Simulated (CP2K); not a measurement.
**C3H8O (methoxyethane): PBE/TZV2P-MOLOPT-PBE-GTH (core potential)**

Aim: the energy change on altering one bond length of C3H8O (methoxyethane) at PBE/TZV2P-MOLOPT-PBE-GTH (core potential), from 2 runs. 

The results are computed with CP2K 2026.2.

## (1) The molecule

The species is C3H8O (12 atoms), meant as a singlet with charge 0. SMILES: `CCOC`. The coordinates come from a PBE0-D4/def2-TZVP relaxation. This is one conformer, not always the lowest.

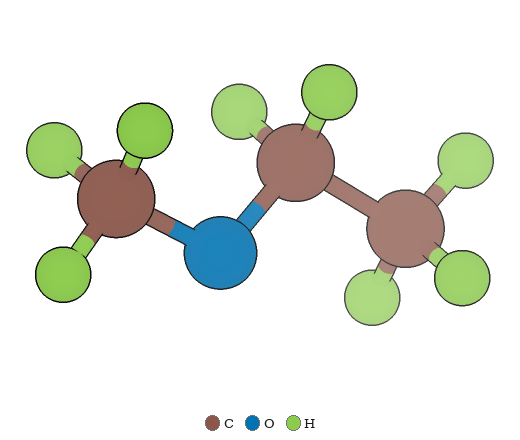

Viewed from a chosen angle; carbon brown, oxygen blue, hydrogen green.

## (2) The energy at PBE/TZV2P-MOLOPT-PBE-GTH (core potential)

Contents of molecule.inp:

```
&GLOBAL
  PROJECT molecule
  RUN_TYPE ENERGY
  PRINT_LEVEL MEDIUM
&END

&FORCE_EVAL
  METHOD Quickstep
  &DFT
    BASIS_SET_FILE_NAME BASIS_MOLOPT_UZH
    POTENTIAL_FILE_NAME POTENTIAL_UZH
    CHARGE 0
    MULTIPLICITY 1
    ! Quickstep
    &QS
      METHOD GPW
      EPS_DEFAULT 1.0E-10
    &END
    &MGRID
      CUTOFF 400
      REL_CUTOFF 50
      NGRIDS 4
    &END
    ! isolated system
    &POISSON
      PERIODIC NONE
      POISSON_SOLVER MULTIPOLE
    &END
    ! SCF settings
    &SCF
      SCF_GUESS ATOMIC
      EPS_SCF 1.0E-06
      MAX_SCF 150
      ADDED_MOS 5
      &DIAGONALIZATION
        ALGORITHM STANDARD
      &END
      &MIXING
        METHOD BROYDEN_MIXING
        ALPHA 0.2
        NBUFFER 8
      &END
    &END
    &XC
      &XC_FUNCTIONAL PBE
      &END
    &END
    &PRINT
      &MOMENTS
        PERIODIC F
        REFERENCE COM
        MAX_MOMENT 1
      &END
      &MO ON
        ENERGIES T
        OCCUPATION_NUMBERS T
        NDIGITS 6
        &EACH
          QS_SCF 0
        &END
        ADD_LAST NUMERIC
      &END
      &HIRSHFELD OFF
      &END
    &END
  &END
  &SUBSYS
    &CELL
      ABC [angstrom] 11.9 9.3 10.3
      PERIODIC NONE
    &END
    &COORD
      C     -1.552400     0.504300     0.733800
      C     -0.424200    -0.307900     0.152000
      O      0.626400     0.556900    -0.197600
      C      1.717300    -0.124000    -0.747300
      H     -1.913800     1.234400     0.007100
      H     -1.218500     1.042600     1.623000
      H     -2.383900    -0.145800     1.014400
      H     -0.764400    -0.862800    -0.737000
      H     -0.068400    -1.054400     0.880100
      H      2.482200     0.614500    -0.988900
      H      2.138100    -0.852700    -0.039400
      H      1.438600    -0.660100    -1.666100
    &END
    &TOPOLOGY
      &CENTER_COORDINATES
      &END
    &END
    &KIND C
      BASIS_SET TZV2P-MOLOPT-PBE-GTH-q4
      POTENTIAL GTH-PBE-q4
    &END
    &KIND O
      BASIS_SET TZV2P-MOLOPT-PBE-GTH-q6
      POTENTIAL GTH-PBE-q6
    &END
    &KIND H
      BASIS_SET TZV2P-MOLOPT-PBE-GTH-q1
      POTENTIAL GTH-PBE-q1
    &END
  &END
&END
```

Run with:

```console
OMP_NUM_THREADS=1 cp2k.psmp molecule.inp > molecule.out
```

The log of the run:

```text
CP2K| version string:                                       CP2K version 2026.2
[...]
 GLOBAL| Method name                                                        CP2K
[...]
 GLOBAL| Run type                                                         ENERGY
[...]
 DFT| Spin restricted Kohn-Sham (RKS) calculation                            RKS
 DFT| Multiplicity                                                             1
[...]
 DFT| Charge                                                                   0
[...]
 FUNCTIONAL| PBE:
 QS| Method:                                                                 GPW
[...]
 QS| Density cutoff [a.u.]:                                                200.0
[...]
 QS| Relative density cutoff [a.u.]:                                        25.0
[...]
                             - Atoms:                                         12
[...]
                             - Spherical basis functions:                    228
[...]
 Number of electrons:                                                         26
[...]
     1 NoMix/Diag. 0.20E+00    1.3     0.76703726       -37.3365827582 -3.73E+01
[...]
    28 Broy./Diag. 0.20E+00    1.6     0.00000068       -37.8367120276 -4.24E-07
  *** SCF run converged in    28 steps ***
[...]
  Overlap energy of the core charge distribution:               0.00000221869892
  Self energy of the core charge distribution:                -92.78724239857222
  Core Hamiltonian energy:                                     28.57820816425104
  Hartree energy:                                              38.03449865850104
  Exchange-correlation energy:                                -11.66217867048175
  Total energy:                                               -37.83671202760296
[...]
                     Mulliken Population Analysis
 #  Atom  Element  Kind  Atomic population                           Net charge
       1     C        1          3.835073                              0.164927
       2     C        1          3.374965                              0.625035
       3     O        2          6.552979                             -0.552979
       4     C        1          3.696987                              0.303013
       5     H        3          1.057223                             -0.057223
       6     H        3          1.057372                             -0.057372
       7     H        3          1.078420                             -0.078420
       8     H        3          1.121933                             -0.121933
       9     H        3          1.122007                             -0.122007
      10     H        3          0.995547                              0.004453
      11     H        3          1.053814                             -0.053814
      12     H        3          1.053681                             -0.053681
[...]
  Dipole moment [Debye]
    X= -0.7580619E-01 Y= -0.1073540E+01 Z= -0.9541861E-01  Total=      1.0804350
 ENERGY| Total FORCE_EVAL ( QS ) energy [hartree]            -37.836712027602964
[...]
```

It took 46 s on 1 thread of Arm Neoverse V2, shared host; peak memory 1.6 GiB.

## (3) The distorted shape at the same level

Contents of gas.inp:

```
&GLOBAL
 PROJECT_NAME gas
 RUN_TYPE ENERGY
 PRINT_LEVEL MEDIUM
&END GLOBAL
&FORCE_EVAL
 METHOD Quickstep
 &DFT
  BASIS_SET_FILE_NAME BASIS_MOLOPT_UZH
  POTENTIAL_FILE_NAME POTENTIAL_UZH
  CHARGE 0
  MULTIPLICITY 1
  &QS
   METHOD GPW
   EPS_DEFAULT 1.0E-10
  &END QS
  &MGRID
   CUTOFF 400
   REL_CUTOFF 50
   NGRIDS 4
  &END MGRID
  &POISSON
   PERIODIC NONE
   POISSON_SOLVER MULTIPOLE
  &END POISSON
  &SCF
   SCF_GUESS ATOMIC
   EPS_SCF 1.0E-06
   MAX_SCF 80
   ADDED_MOS 10
   &DIAGONALIZATION
    ALGORITHM STANDARD
   &END DIAGONALIZATION
   &MIXING
    METHOD PULAY_MIXING
    ALPHA 0.3
    NBUFFER 8
   &END MIXING
  &END SCF
  &XC
   &XC_FUNCTIONAL PBE
   &END XC_FUNCTIONAL
  &END XC
  &PRINT
   &MOMENTS
    PERIODIC F
    REFERENCE COM
    MAX_MOMENT 1
   &END MOMENTS
   &MO ON
    ENERGIES T
    OCCUPATION_NUMBERS T
    NDIGITS 6
    &EACH
     QS_SCF 0
    &END EACH
    ADD_LAST NUMERIC
   &END MO
   &HIRSHFELD OFF
   &END HIRSHFELD
  &END PRINT
 &END DFT
 &SUBSYS
  &CELL
   ABC [angstrom] 11.9 9.5 11.4
   PERIODIC NONE
  &END CELL
  &COORD
   UNIT bohr
   C     -2.3015957     2.1687158     3.4702647
   C     -0.1696067     0.6338803     2.3708221
   O      1.8157396     2.2681154     1.7101738
   C      3.8772418     0.9814009     0.6713913
   H     -2.9845427     3.5484049     2.0970007
   H     -1.6706162     3.1859554     5.1506092
   H     -3.8729030     0.9402049     4.0005219
   H     -0.8124915    -0.4147287     0.6908555
   H      0.5027579    -0.7768003     3.7467316
   H      5.3226933     2.3769637     0.2148335
   H      4.6724385    -0.3956425     2.0091285
   H      2.7185600    -1.2474082    -3.1484727
  &END COORD
  &TOPOLOGY
   &CENTER_COORDINATES
   &END CENTER_COORDINATES
  &END TOPOLOGY
  &KIND C
   BASIS_SET TZV2P-MOLOPT-PBE-GTH-q4
   POTENTIAL GTH-PBE-q4
  &END KIND
  &KIND O
   BASIS_SET TZV2P-MOLOPT-PBE-GTH-q6
   POTENTIAL GTH-PBE-q6
  &END KIND
  &KIND H
   BASIS_SET TZV2P-MOLOPT-PBE-GTH-q1
   POTENTIAL GTH-PBE-q1
  &END KIND
 &END SUBSYS
&END FORCE_EVAL
```

Run with:

```console
OMP_NUM_THREADS=1 cp2k.psmp -i gas.inp -o gas.out
```

The log of the run:

```text
CP2K| version string:                                       CP2K version 2026.2
[...]
 GLOBAL| Method name                                                        CP2K
[...]
 GLOBAL| Run type                                                         ENERGY
[...]
 DFT| Spin restricted Kohn-Sham (RKS) calculation                            RKS
 DFT| Multiplicity                                                             1
[...]
 DFT| Charge                                                                   0
[...]
 FUNCTIONAL| PBE:
 QS| Method:                                                                 GPW
[...]
 QS| Density cutoff [a.u.]:                                                200.0
[...]
 QS| Relative density cutoff [a.u.]:                                        25.0
[...]
                             - Atoms:                                         12
[...]
                             - Spherical basis functions:                    228
[...]
 Number of electrons:                                                         26
[...]
     1 NoMix/Diag. 0.30E+00    1.4     0.75983859       -37.2023813984 -3.72E+01
[...]
    25 Pulay/Diag. 0.30E+00    1.7     0.00000076       -37.6905362571 -5.35E-07
  *** SCF run converged in    25 steps ***
[...]
  Overlap energy of the core charge distribution:               0.00000197104655
  Self energy of the core charge distribution:                -92.78724239857222
  Core Hamiltonian energy:                                     28.14463632470264
  Hartree energy:                                              38.40352431456482
  Exchange-correlation energy:                                -11.45145646888329
  Total energy:                                               -37.69053625714148
[...]
                     Mulliken Population Analysis
 #  Atom  Element  Kind  Atomic population                           Net charge
       1     C        1          3.832866                              0.167134
       2     C        1          3.386714                              0.613286
       3     O        2          6.506656                             -0.506656
       4     C        1          3.791186                              0.208814
       5     H        3          1.054352                             -0.054352
       6     H        3          1.060411                             -0.060411
       7     H        3          1.070533                             -0.070533
       8     H        3          1.070896                             -0.070896
       9     H        3          1.109678                             -0.109678
      10     H        3          0.967580                              0.032420
      11     H        3          1.022026                             -0.022026
      12     H        3          1.127101                             -0.127101
[...]
  Dipole moment [Debye]
    X= -0.4745156E+00 Y=  0.1128980E+00 Z=  0.2199870E+01  Total=      2.2532948
 ENERGY| Total FORCE_EVAL ( QS ) energy [hartree]            -37.690536257141481
[...]
```

Run time: 45 s. Hardware: 1 thread of Arm Neoverse V2, shared host; peak memory 1.7 GiB.

## (4) Summary of results

At PBE/TZV2P-MOLOPT-PBE-GTH (core potential):

```
                                                          quantity         value
                                         first shape: total energy  -37.83671 Eh
                                        first shape: dipole moment        1.08 D
                                          first shape: HOMO energy      -5.74 eV
                                          first shape: LUMO energy       1.11 eV
                                        first shape: HOMO–LUMO gap       6.85 eV
                                     distorted shape: total energy  -37.69054 Eh
                                    distorted shape: dipole moment        2.25 D
                                      distorted shape: HOMO energy      -5.55 eV
                                      distorted shape: LUMO energy      -3.32 eV
                                    distorted shape: HOMO–LUMO gap       2.23 eV
energy change with the C4–H12 bond stretched from 1.100 to 2.419 Å      3.978 eV
```

In words: One bond (distorted shape) is far stretched, which a spin-restricted single reference describes badly; a broken-symmetry solution may lie lower. With the C4–H12 bond stretched from 1.100 to 2.419 Å the energy rises by 3.98 eV (384 kJ/mol). The first shape isn't relaxed at this level, so the change isn't measured from a minimum. A restricted reference can't describe the breaking bond well at this length.
